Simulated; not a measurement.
## The stack of H-CC-F chair under hBN, upper layer turned by 180° under a gate

Aim: charge, voltage and capacitance of the stack of H-CC-F chair under hBN, upper layer turned by 180° in a field-effect set-up.

Main program and level: unnamed code; plane-wave DFT, LDA, built-in PAW.

## 1. Set-up

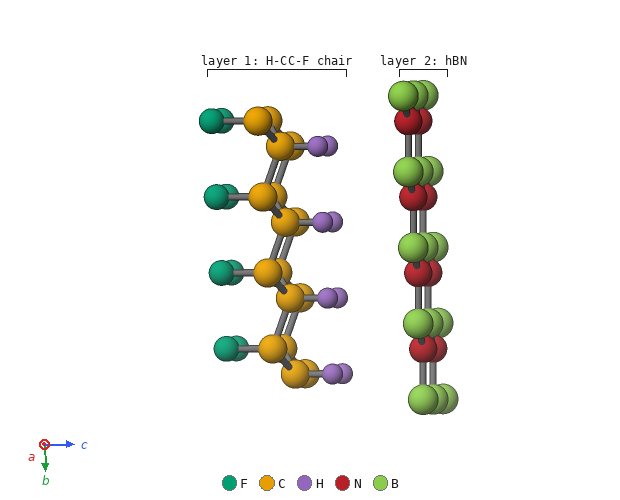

Start, viewed from the side, with the c axis across the page; fluorine teal, carbon orange, hydrogen purple, nitrogen red, boron green. 2×4×1 cells are drawn. Bonds to atoms that aren't drawn are left out. Some periodic images of atoms are drawn too.

The cell holds 6 atoms: 1 F, 2 C, 1 H, 1 N and 1 B. Its edges and angles: a = 2.510 Å, b = 2.510 Å, c = 42.357 Å, α = 90.0°, β = 90.0°, γ = 120.0°. Regions: layer 1: H-CC-F chair, 4 atoms (1 F, 2 C and 1 H); layer 2: hBN, 2 atoms (1 N and 1 B). Vacuum lies along c.

## 2. Relaxing the slab

The starting cell is a guess, so the in-plane lattice and the atoms are relaxed first, with the slab cut off from its images along the normal.

Input file input.yaml:

```yaml
crystal:
  lattice:
    - [2.51, 0.0, 0.0]
    - [-1.255, 2.1737237635, 0.0]
    - [0.0, 0.0, 42.3566666651]
  atoms:
    - { symbol: F, position: [0.6666666667, 0.3333333333, 0.4332257811] }
    - { symbol: C, position: [0.6666666667, 0.3333333333, 0.4646257968] }
    - { symbol: C, position: [0.3333333333, 0.6666666667, 0.4765877075] }
    - { symbol: H, position: [0.3333333333, 0.6666666667, 0.5018493744] }
    - { symbol: "N", position: [0.6666666667, 0.3333333333, 0.5667742189] }
    - { symbol: B, position: [0.0, 0.0, 0.5667742189] }
  periodic: [true, true, false]
kpoints:
  mp_grid: { grid: [18, 18, 1] }
hamiltonian:
  xc: lda
scf:
  occupations: { method: fermi_dirac, width: 0.05 }
  convergence: { dr2_threshold: 1.0e-09 }
relax:
  f_tol: 0.004
  max_steps: 90
  cell: {}
output:
  write_potential: true
  write_density: true
  volumetric_format: npy
```

On the command line:

```console
dft run input.yaml --threads 4 --pin off --max-ram 6144MiB --backend cpu --events-out ev --progress --plain --runs-dir out
```

Numbers of over 12 decimals in the logs are rounded to 6 here.

The log of the run:

```text
Warning: relax.cell: scf.convergence.dr2_threshold = 1e-9 eV is looser than the 2.44766873024e-10 eV advised for a relaxation that steers and ends on the stress (1e-10 eV for each atom of the cell: 6, times the square of relax.cell.stress_2d_tol = 0.05 N/m over 15.7 Å (the atoms' height at the walk's start and 5 Å past either face), 3.194e-2 GPa, over a crystal's default 0.05). What an SCF threshold leaves in a stress goes as its square root, and in the free energy as the threshold itself, and one threshold admits the most on a small cell: [figures from the program's tests cut] Set scf.convergence.dr2_threshold to 2.44766873024e-10 eV or tighter. [rest of the remark cut]
Engine: dft, aarch64-unknown-linux-gnu
Pseudopotentials: kind: paw
Pseudopotential: F, paw, valence charge 7, recommended cutoff 420 eV (normal), F.paw
Pseudopotential: C, paw, valence charge 4, recommended cutoff 420 eV (normal), C.paw
Pseudopotential: H, paw, valence charge 1, recommended cutoff 420 eV (normal), H.paw
Pseudopotential: N, paw, valence charge 5, recommended cutoff 420 eV (normal), N.paw
Pseudopotential: B, paw, valence charge 3, recommended cutoff 420 eV (normal), B.paw
Functional definition: SPW92
  exchange = slater_x
  correlation = pw_c
Crystal: 6 atoms, lattice volume = 231.100 Å³
Basis set: ecut = 420 eV, 4527 PW (Γ)
Bands: 18, of which v1, the nominal top of the filled ones, is band 12 counted from 1 (11 counted from 0)
Symmetry: 6 space group operations
Space group: P3m1 (ITA 156), of the structure as read, at distance tolerance 6.1e-5 Å
k-points: 37 of 324 (time reversal used)
Non-local potential: F, projectors of the file, l = 0: 2, l = 1: 2, l = 2: 1
Non-local potential: C, projectors of the file, l = 0: 2, l = 1: 2, l = 2: 1
Non-local potential: H, projectors of the file, l = 0: 2, l = 1: 1
Non-local potential: N, projectors of the file, l = 0: 2, l = 1: 2, l = 2: 1
Non-local potential: B, projectors of the file, l = 0: 2, l = 1: 2, l = 2: 1
PAW form: soft (Blöchl's): semilocal exchange-correlation on the pseudo side does not see the compensation charge
PAW frozen core: F, regenerated for the run's functional, and the local potential with it (the file was generated under x = pbe(κ = 0.804, μ = 0.219515), c = pbe(β = 0.066725))
PAW frozen core: C, regenerated for the run's functional, and the local potential with it (the file was generated under x = pbe(κ = 0.804, μ = 0.219515), c = pbe(β = 0.066725))
PAW frozen core: N, regenerated for the run's functional, and the local potential with it (the file was generated under x = pbe(κ = 0.804, μ = 0.219515), c = pbe(β = 0.066725))
PAW frozen core: B, regenerated for the run's functional, and the local potential with it (the file was generated under x = pbe(κ = 0.804, μ = 0.219515), c = pbe(β = 0.066725))
PAW one-centre angular grid: F, 110 points (default); XC on 64 Gauss nodes
PAW one-centre angular grid: C, 110 points (default); XC on 64 Gauss nodes
PAW one-centre angular grid: H, 110 points (default); XC on 64 Gauss nodes
PAW one-centre angular grid: N, 110 points (default); XC on 64 Gauss nodes
PAW one-centre angular grid: B, 110 points (default); XC on 64 Gauss nodes
Initial density: superposition of atomic densities (neutral atoms: chi_scale 0, normalization atom), corrected by the library's trained network
Initial wavefunctions: pseudopotential atomic-orbital guess
Functional: x = slater, c = lda
SCF iter   1: F=—  HF=-1820.942227 eV  |F-HF|=—  |Δ(HF+E_count)|=         —  Δρ=5.34e-3  dr2=2.85e-1  ethr=1.77e-3  ⟨swp⟩=12.2  Hψ=6131  notcnv=0  defer=13
preconditioner: auto → Resta (q_TF=auto, 1.871 Å⁻¹)  ε∞=1.5  [insulator: Δε(μ)=3.632 eV  Ē_g=16.442 eV  σ=0.050 eV  W_gap=1.00  n_scr=24 (ndim 8)  ℏωp=11.9 eV  f_vac=0.785  D(μ)=0.00/eV (n_scr^D=0)  ε∞_Penn≈1.5  vacuum switching on, ρ_ref=2.0e-2 e/Å³]
SCF iter   2: F=—  HF=-1820.877592 eV  |F-HF|=—  |Δ(HF+E_count)|=   6.46e-2  Δρ=5.07e-3  dr2=7.75e-2  ethr=1.19e-3  ⟨swp⟩=4.5  Hψ=1639  notcnv=0  defer=54
SCF iter   3: F=—  HF=-1820.862308 eV  |F-HF|=—  |Δ(HF+E_count)|=   1.53e-2  Δρ=1.70e-3  dr2=8.10e-3  ethr=3.23e-4  ⟨swp⟩=4.3  Hψ=1665  notcnv=0  defer=51
SCF iter   4: F=—  HF=-1820.860102 eV  |F-HF|=—  |Δ(HF+E_count)|=   2.21e-3  Δρ=8.17e-4  dr2=1.23e-3  ethr=3.37e-5  ⟨swp⟩=3.4  Hψ=1401  notcnv=0  defer=51
SCF iter   5: F=—  HF=-1820.859904 eV  |F-HF|=—  |Δ(HF+E_count)|=   1.98e-4  Δρ=1.59e-4  dr2=3.54e-5  ethr=5.13e-6  ⟨swp⟩=2.6  Hψ=1568  notcnv=0  defer=49
SCF iter   6: F=—  HF=-1820.859920 eV  |F-HF|=—  |Δ(HF+E_count)|=   1.56e-5  Δρ=4.33e-5  dr2=3.11e-6  ethr=1.47e-7  ⟨swp⟩=3.2  Hψ=1345  notcnv=0  defer=49
SCF iter   7: F=—  HF=-1820.859921 eV  |F-HF|=—  |Δ(HF+E_count)|=   8.92e-7  Δρ=1.23e-5  dr2=2.42e-7  ethr=1.30e-8  ⟨swp⟩=2.6  Hψ=1190  notcnv=0  defer=49
SCF iter   8: F=—  HF=-1820.859951 eV  |F-HF|=—  |Δ(HF+E_count)|=   3.03e-5  Δρ=3.14e-6  dr2=1.39e-8  ethr=1.01e-9  ⟨swp⟩=3.0  Hψ=1222  notcnv=0  defer=49
SCF iter   9: F=-1820.859951 eV  HF=-1820.859951 eV  |F-HF|=5.37e-11  |Δ(HF+E_count)|=   1.02e-8  Δρ=5.51e-7  dr2=5.07e-10  ethr=4.17e-12  ⟨swp⟩=9.6  Hψ=5577  notcnv=0
SCF 1 converged in 9 iterations: F = -1820.859951 eV  dr2 = 5.07e-10
  greatest PAW one-centre occupation: 0.930 electrons in one spin orbital (limit 2), on the F atom at site 0 (counted from 0), in its partial waves of l = 0
relax step   1: F+E_penalty+E_count = -1820.85995093 eV  Δ(F+E_penalty+E_count) = +0.000e0 eV  max|allowed force component| = 2.005e0 eV/Å  Δτ_max = 0.0000 Å  P = -1.063 N/m  Ω = 231.100 Å³  fix = [c, alpha, beta]  reactions: c -0.000 N/m  (9 SCF iters, accepted)
Crystal: 6 atoms, lattice volume = 231.184 Å³
Initial density: handed on by an earlier stage of this run
Initial wavefunctions: those handed on with the density
iter 1 solved again at ethr=3.00e-3 eV; its pass at ethr=3.10e-3 eV (dr2=7.20e-1 eV) is discarded
SCF iter   1: F=—  HF=-1821.112628 eV  |F-HF|=—  |Δ(HF+E_count)|=         —  Δρ=2.25e-2  dr2=7.28e-1  ethr=3.00e-3  ⟨swp⟩=1.5  Hψ=6560  notcnv=0
preconditioner: auto → Resta (q_TF=auto, 1.870 Å⁻¹)  ε∞=1.6  [insulator: Δε(μ)=1.746 eV  Ē_g=15.997 eV  σ=0.050 eV  W_gap=1.00  n_scr=24 (ndim 8)  ℏωp=12.0 eV  f_vac=0.797  D(μ)=0.00/eV (n_scr^D=0)  ε∞_Penn≈1.6  vacuum switching on, ρ_ref=1.9e-2 e/Å³]
SCF iter   2: F=—  HF=-1820.915871 eV  |F-HF|=—  |Δ(HF+E_count)|=   1.97e-1  Δρ=9.00e-3  dr2=6.87e-2  ethr=3.00e-3  ⟨swp⟩=3.7  Hψ=1929  notcnv=0  defer=22
SCF iter   3: F=—  HF=-1820.903276 eV  |F-HF|=—  |Δ(HF+E_count)|=   1.26e-2  Δρ=4.06e-3  dr2=1.18e-2  ethr=2.86e-4  ⟨swp⟩=3.6  Hψ=1591  notcnv=0  defer=46
[...]
SCF iter   5: F=—  HF=-1820.911770 eV  |F-HF|=—  |Δ(HF+E_count)|=   4.28e-4  Δρ=1.70e-4  dr2=2.27e-5  ethr=8.97e-6  ⟨swp⟩=2.6  Hψ=1235  notcnv=0  defer=18
SCF iter   6: F=—  HF=-1820.911775 eV  |F-HF|=—  |Δ(HF+E_count)|=   5.09e-6  Δρ=3.60e-5  dr2=1.53e-6  ethr=9.45e-8  ⟨swp⟩=3.1  Hψ=1344  notcnv=0  defer=19
SCF iter   7: F=—  HF=-1820.911802 eV  |F-HF|=—  |Δ(HF+E_count)|=   2.77e-5  Δρ=9.24e-6  dr2=9.98e-8  ethr=6.40e-9  ⟨swp⟩=3.0  Hψ=1305  notcnv=0  defer=19
SCF iter   8: F=—  HF=-1820.911802 eV  |F-HF|=—  |Δ(HF+E_count)|=   4.97e-9  Δρ=2.68e-6  dr2=1.31e-8  ethr=4.16e-10  ⟨swp⟩=2.8  Hψ=1247  notcnv=0  defer=19
SCF iter   9: F=-1820.911802 eV  HF=-1820.911802 eV  |F-HF|=4.00e-10  |Δ(HF+E_count)|=   1.32e-9  Δρ=5.38e-7  dr2=6.88e-10  ethr=4.17e-12  ⟨swp⟩=10.1  Hψ=5656  notcnv=0
SCF 3 converged in 9 iterations: F = -1820.911802 eV  dr2 = 6.88e-10
relax step   3: F+E_penalty+E_count = -1820.91180249 eV  Δ(F+E_penalty+E_count) = -9.351e-3 eV  max|allowed force component| = 6.308e-2 eV/Å  Δτ_max = 0.0713 Å  P = -0.348 N/m  Ω = 230.842 Å³  energy of the carried Pulay correction = +3.565e-4 eV  fix = [c, alpha, beta]  reactions: c -0.000 N/m  (9 SCF iters, accepted)
[...]
relax step   4: F+E_penalty+E_count = -1820.91243342 eV  Δ(F+E_penalty+E_count) = -6.309e-4 eV  max|allowed force component| = 3.211e-2 eV/Å  Δτ_max = 0.0489 Å  P = -0.040 N/m  Ω = 230.655 Å³  energy of the carried Pulay correction = +6.146e-4 eV  fix = [c, alpha, beta]  reactions: c -0.000 N/m  (9 SCF iters, accepted)
[...]
relax step   5: F+E_penalty+E_count = -1820.91253109 eV  Δ(F+E_penalty+E_count) = -9.766e-5 eV  max|allowed force component| = 4.220e-3 eV/Å  Δτ_max = 0.0151 Å  P = -0.023 N/m  Ω = 230.640 Å³  energy of the carried Pulay correction = +6.361e-4 eV  fix = [c, alpha, beta]  reactions: c -0.000 N/m  (8 SCF iters, accepted)
[...]
relax step   6: F+E_penalty+E_count = -1820.91255010 eV  Δ(F+E_penalty+E_count) = -1.902e-5 eV  max|allowed force component| = 6.159e-4 eV/Å  Δτ_max = 0.0011 Å  P = -0.005 N/m  Ω = 230.627 Å³  energy of the carried Pulay correction = +6.541e-4 eV  fix = [c, alpha, beta]  reactions: c -0.000 N/m  (6 SCF iters, accepted)
Initial wavefunctions: pseudopotential atomic-orbital guess (no wavefunctions were taken with the density)
iter 1 solved again at ethr=2.88e-7 eV; its pass at ethr=3.10e-3 eV (dr2=6.91e-5 eV) is discarded
SCF iter   1: F=—  HF=-1820.911888 eV  |F-HF|=—  |Δ(HF+E_count)|=         —  Δρ=1.11e-5  dr2=4.22e-8  ethr=2.88e-7  ⟨swp⟩=5.6  Hψ=9279  notcnv=0
eigensolver tolerance schedule: the retry pair's looser diagonalisation over-reported the residual by 1636.38 of it (diagonalisation noise at 0.18 of the residual, at the tolerance the schedule requests for it); recorded, not acted on — ethr = c·dr2/N_el stays at c = 1.0e-1
preconditioner: auto → Resta (q_TF=auto, 1.871 Å⁻¹)  ε∞=1.6  [insulator: Δε(μ)=1.842 eV  Ē_g=15.815 eV  σ=0.050 eV  W_gap=1.00  n_scr=24 (ndim 8)  ℏωp=12.0 eV  f_vac=0.791  D(μ)=0.00/eV (n_scr^D=0)  ε∞_Penn≈1.6  vacuum switching on, ρ_ref=1.8e-2 e/Å³]
SCF iter   2: F=—  HF=-1820.911915 eV  |F-HF|=—  |Δ(HF+E_count)|=   2.67e-5  Δρ=4.98e-6  dr2=1.64e-8  ethr=1.76e-10  ⟨swp⟩=4.4  Hψ=1901  notcnv=0
SCF iter   3: F=—  HF=-1820.911915 eV  |F-HF|=—  |Δ(HF+E_count)|=  7.34e-10  Δρ=2.60e-6  dr2=6.22e-9  ethr=6.84e-11  ⟨swp⟩=2.7  Hψ=1240  notcnv=0
SCF iter   4: F=-1820.911915 eV  HF=-1820.911915 eV  |F-HF|=2.63e-10  |Δ(HF+E_count)|=  5.53e-10  Δρ=4.89e-7  dr2=3.78e-10  ethr=4.17e-12  ⟨swp⟩=14.6  Hψ=6229  notcnv=0
SCF 7 converged in 4 iterations: F = -1820.911915 eV  dr2 = 3.78e-10
relax step   7: F+E_penalty+E_count = -1820.91191455 eV  Δ(F+E_penalty+E_count) = +6.356e-4 eV  max|allowed force component| = 9.073e-4 eV/Å  Δτ_max = 0.0000 Å  P = -0.038 N/m  Ω = 230.627 Å³  fix = [c, alpha, beta]  reactions: c -0.000 N/m  stress off target by 3.78e-2 N/m on what of the cell is left free  SCF on the basis re-selected at this cell (its energy is not comparable with the rows above)  (4 SCF iters)
basis re-selected at this cell: Δ(F+E_penalty+E_count) = +6.356e-4 eV, ΔP = -0.033 N/m vs the last step (what re-selecting the basis moved, of the pressure what is left beyond the Pulay correction that the steps carried, after the strain that the cell walked since its last selection, with what the two solves' SCF thresholds leave and, on support functions, any second-order correction that the steps lacked; it is no m [...]
WARN: The output density's exchange-correlation potential varies sharply where the density is thin. Do not read a vacuum level from v_tot or v_xc, or from such a field of the output density. On a cell that repeats whose density bears no net charge and no dipole along the vacuum's axis use v_es (v_loc + v_h of the components); under efield.dipole_correction with no amplitude use v_es + v_field, which holds any externa [...]
SCF converged after 4 iterations
Free energy (F): -1820.911915 eV
Harris-Foulkes:  -1820.911915 eV  (|F-HF|=2.63e-10)
Internal energy: -1820.911915 eV  (E = F + TS)
E sigma→0 (E₀):  -1820.911915 eV
Fermi energy:    -5.111683 eV
--- Per-component energies (eV) ---
  E_band       = -364.967503
  E_kinetic    = 586.091186
  E_local      = -77782.191087  (includes V_loc(G=0)·N_el)
  E_nonlocal   = 193.072794
  E_hartree    = 38545.079484
  E_xc         = -273.477053
  E_vxc        = -344.967972  (∫ρ·V_xc dr)
  E_paw        = -563.321722  (= ΣΔE_a)
  E_vpaw       = -107.132142  (= ΣTr[D̂ρ^β])
  E_aug_tail   = 0.000785  (compensation charges beyond the density's cutoff)
  E_ewald      = 37473.468903
  E_core_change = 0.364795  (= ΣΔE_core)
  E_smearing   = -0.000000  (= −TS)
  E_closure    = -0.000000  (closes the sum)
  Σ components = -1820.911915   (vs F -1820.911915, Δ=0.00e0)
--- Forces (eV/Å), atoms counted from 1 ---
  atom   1  F     -0.00000000     0.00000000     0.00116817
  atom   2  C      0.00000000    -0.00000000     0.00086742
  atom   3  C      0.00000000     0.00000000    -0.00036707
  atom   4  H      0.00000000     0.00000000     0.00051522
  atom   5  N      0.00000000     0.00000000     0.00091788
  atom   6  B      0.00000000     0.00000000     0.00013959
  max |Σ_I F_I| component: 3.24e-3 eV/Å
--- 2D stress c σ (N/m, compression-positive) ---
       -0.037816       0.000000      -0.000000
        0.000000      -0.037816      -0.000000
       -0.000000      -0.000000      -0.000000
  P = ½ c Tr σ = -0.0378 N/m
--- Band table (eV; the first three rows and the last of 37) ---
  k-point 0: bands = [... 8 lower, -9.2408, -9.2408, -6.0216, -6.0216, -3.6397 (-3.6397°), -2.5025 (-2.5482°?), -2.1911, -1.5730, ... 2 higher]
  k-point 1: bands = [... 8 lower, -9.4058, -9.3082, -6.2757, -6.1213, -3.5361 (-3.5361°), -2.4023 (-2.4488°?), -2.0912, -1.4753, ... 2 higher]
  k-point 2: bands = [... 8 lower, -9.8437, -9.5036, -6.9015, -6.3732, -3.2428 (-3.2428°), -2.1119 (-2.1556°?), -1.8100, -1.1914, ... 2 higher]
  k-point 36: bands = [... 8 lower, -12.1774, -9.7565, -8.6821, -8.6712, -4.1792, 2.0428, 2.0504, 2.4340, ... 2 higher]
  ° read free of the cell's end (the report's vacuum.weakly_bound_levels)
  °? not known for the slab's own: over its row's bound_up_to_ev there, or no deeper under its free states than its continued_xc_part_ev in size
--- Relaxed structure (6 steps of the walk, 6 accepted, 1 SCFs on fresh bases) ---
  F+E_penalty+E_count = -1820.91191455 eV   max|allowed force component| = 9.073e-4 eV/Å   (the final SCF, on the basis selected at the relaxed cell)
  cell:  # Å, volume = 230.6270 Å³
    - [2.507430, 0, 0]
    - [-1.253715, 2.171498, 0]
    - [0, 0, 42.3566666651]
  atoms:
    - { symbol: F, position: [0.666667, 0.333333, 0.434646] }
    - { symbol: C, position: [0.666667, 0.333333, 0.466657] }
    - { symbol: C, position: [0.333333, 0.666667, 0.477847] }
    - { symbol: H, position: [0.333333, 0.666667, 0.504059] }
    - { symbol: N, position: [0.666667, 0.333333, 0.563341] }
    - { symbol: B, position: [-2.7075664124067295e-17, -1.850371707681617e-17, 0.563287] }
```

Run time: 31 s. Hardware: 4 threads of Arm Neoverse V2, shared host; peak memory 0.61 GiB.

The steps of the relaxation:

```
step  energy less that of the first step (eV)  largest force component (eV/Å)  volume (Å³)
   1                                   0.0000                          2.0047       231.10
   2                                  -0.0425                          0.7687       231.18
   3                                  -0.0519                          0.0631       230.84
   4                                  -0.0525                          0.0321       230.66
   5                                  -0.0526                          0.0042       230.64
   6                                  -0.0526                          0.0006       230.63
  7*                                  -0.0520                          0.0009       230.63
```

Relaxation steps marked * repeat the geometry before them on a plane-wave basis chosen anew for their cell, so energy and pressure can jump there.

The run keeps the 6 symmetry operations that it works with, so distortions that break them were not tested.

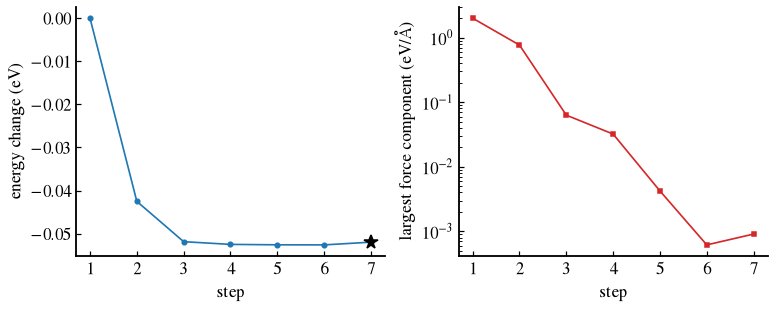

Energy and largest force along the relaxation. Stars mark steps on a basis chosen anew.

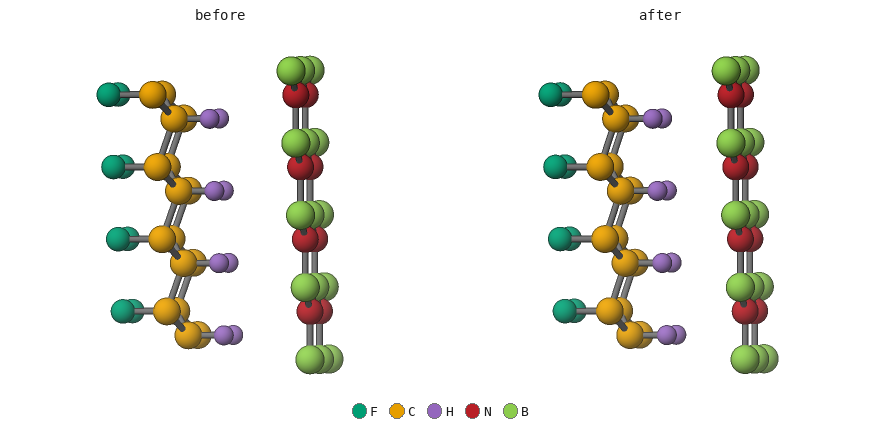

The structure before and after the relaxation, drawn at the same scale. Bonds to atoms that aren't drawn are left out.

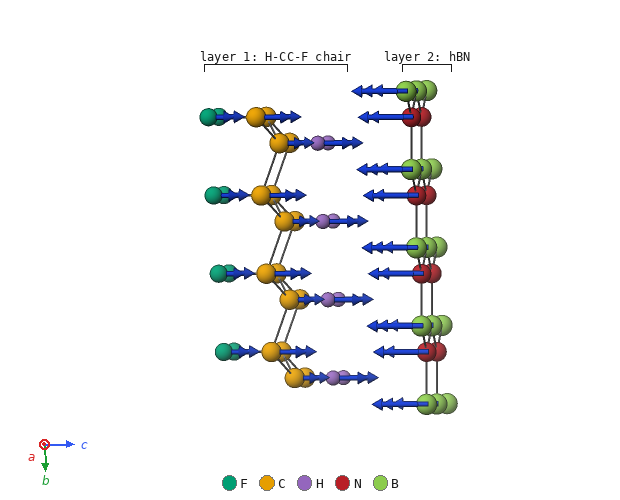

Displacements in the relaxation, exaggerated, measured against the changing cell; the longest in the cell stands for 0.15 Å. Bonds to atoms that aren't drawn are left out. 2×4×1 cells are drawn. Some periodic images of atoms are drawn too.

```
cell as run  before  after  change
      a (Å)   2.510  2.507  -0.1 %
      b (Å)   2.510  2.507  -0.1 %
```

The atoms that moved most (Å, along periodic axes as changes of fractional coordinates times the final cell, across vacuum about the mean position):

```
atom     dx     dy      dz  length
  B6  0.000  0.000  -0.148   0.148
  N5  0.000  0.000  -0.145   0.145
  H4  0.000  0.000   0.094   0.094
  C2  0.000  0.000   0.086   0.086
  F1  0.000  0.000   0.060   0.060
  C3  0.000  0.000   0.053   0.053
```

Final coordinates:

```
F C H N B
1.0
     2.50743    0.00000    0.00000
    -1.25372    2.17150    0.00000
     0.00000    0.00000   42.35667
F C H N B
1 2 1 1 1
Direct
  0.66667 0.33333 0.43465
  0.66667 0.33333 0.46666
  0.33333 0.66667 0.47785
  0.33333 0.66667 0.50406
  0.66667 0.33333 0.56334
  0.00000 0.00000 0.56329
```

Numbers from this step:

| Item | Value |
| --- | --- |
| gap on the k-mesh | 1.842 eV |

The lattice constant a goes from 2.510 to 2.507 Å.

(Continued in part 2 of 3.)

[Logs are printed without paths, hosts, clocks, repeated set-up lines and the standing remarks that a program may print on its own settings, such as how far it seeks lower states.]

[Hosts, paths, dates, database ids (printed as entryN), source tags and the programs' standing remarks are cut or masked in the printed files.]

[Maps of the electrostatic potential energy from the program leave out the sawtooth potential of an applied field or a dipole correction, so their vacuum need not be flat; planar profiles and work functions include it.]
